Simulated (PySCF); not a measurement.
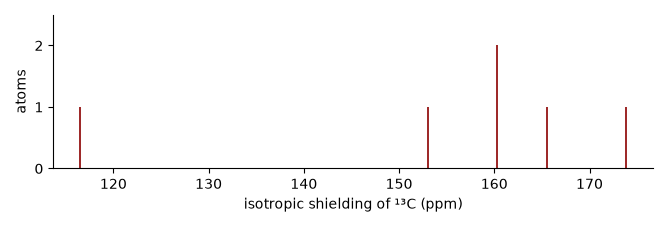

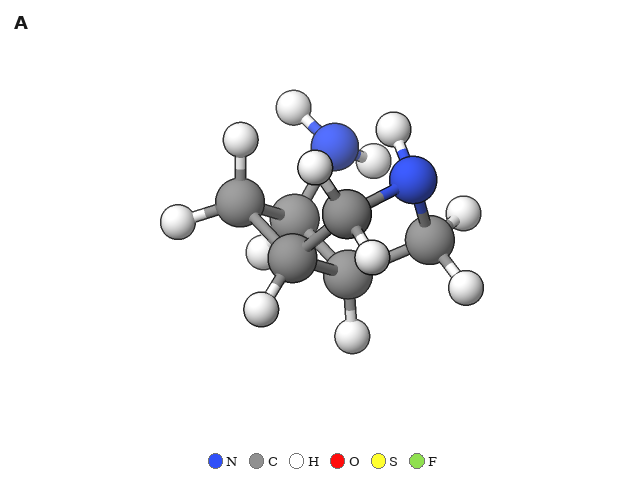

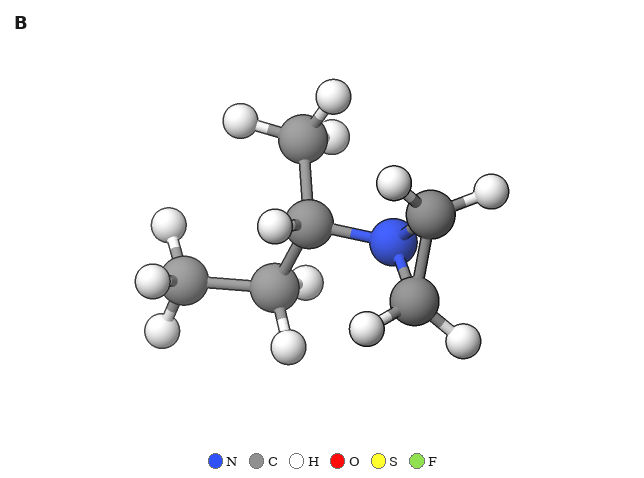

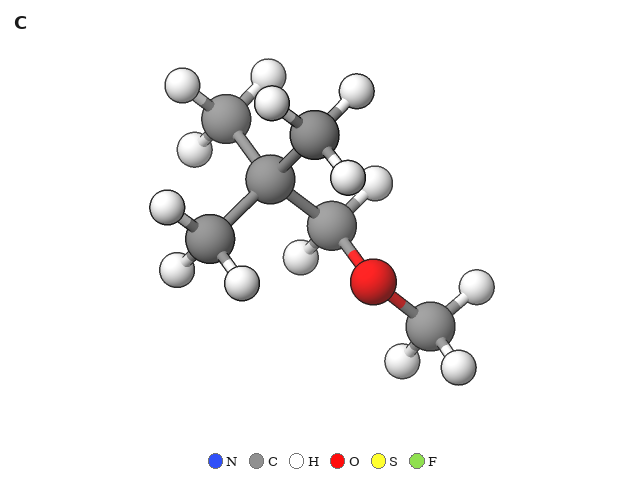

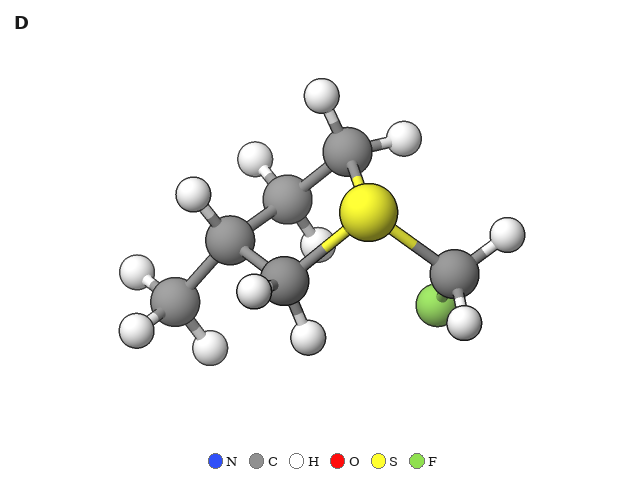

The sticks are computed shieldings of one of the molecules, for one fixed geometry (GFN2-xTB) with near-equal lines merged to their mean. Low shielding means a high chemical shift. Method: GIAO PBE0/pcSseg-1 NMR shielding, non-relativistic, gas phase (PySCF 2.14.0).

Question: Match the spectrum to a structure.

Answer: B, `CC[C@H](C)N1CC1`. Its 6 C atoms give lines at 116.5, 153.0, 160.3 (2 atoms), 165.5, 173.8 ppm.

Cost: 4 timed runs behind this (PBE0/pcSseg-1 NMR shielding; inputs of 20 to 21 atoms) took 28 to 35 s of wall time each, on one thread (processor not recorded).
